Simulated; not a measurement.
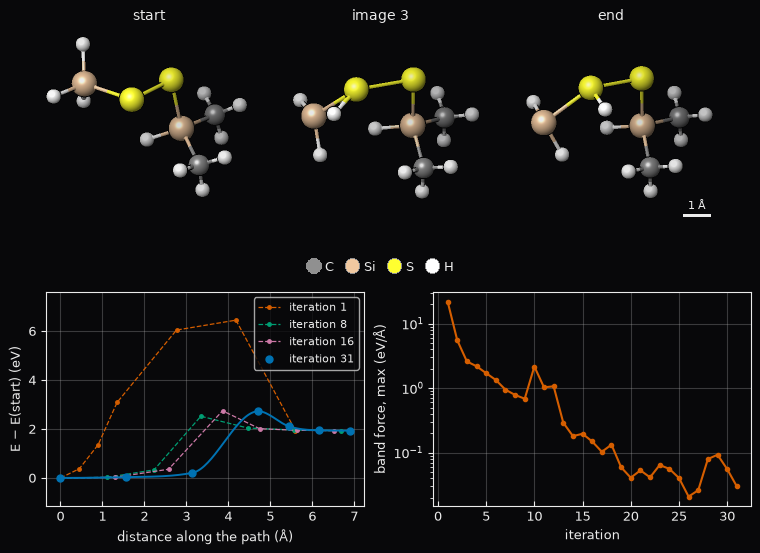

A nudged-elastic-band calculation for C₂H₁₀S₂Si₂. Images are numbered from 0 (start) to 6 (end). The plot follows the band through its iterations. The picture is a ball-and-stick view, seen from a free direction.

Level of theory: RKS B3LYP-D4/6-31G*. Settings: 5 movable images; climbing image; force threshold 0.03 eV/Å; iteration limit 60; starting path through a guess of the saddle point.

Did the band converge, and can the barrier be trusted?

The result is final at these settings. The band converged in 31 iterations. The largest component of the band force went from 22 to 0.03 eV/Å. The climbing image converged on the top of the path. Its vibrational analysis gives one imaginary mode (901i cm⁻¹), as a transition state must have. The first iteration put the highest image at 6.45 eV. Forward barrier 2.72 eV, backward barrier 0.79 eV, with image 3 at the top; the reaction energy is +1.93 eV.

The run took 8.5 min on 2 threads of Intel(R) Xeon(R) 6975P-C (Granite Rapids), on a shared host, peak memory 0.39 GiB.
